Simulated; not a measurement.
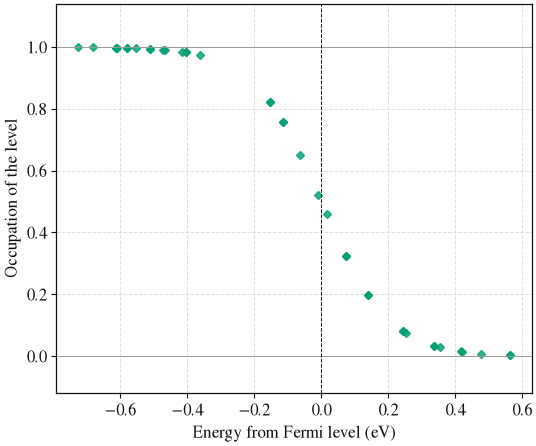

Occupations of the one-electron levels of the k mesh against their energy, from a run on TaZn, space group Fd-3m (No. 227), 8 atoms in the cell, with the program.

**Which smearing scheme was used (Fermi-Dirac, Gaussian, Methfessel-Paxton or cold), and about what width?**

Fermi-Dirac smearing with a width of 0.1 eV. The occupations stay between 0 and 1 and have long exponential tails; the slope at the Fermi level is 1/(4 × width).

Cost: the run behind this (8 atoms in its input) took 49 s on one thread of Arm Neoverse V2. The host was shared with other jobs. The program was a development build.
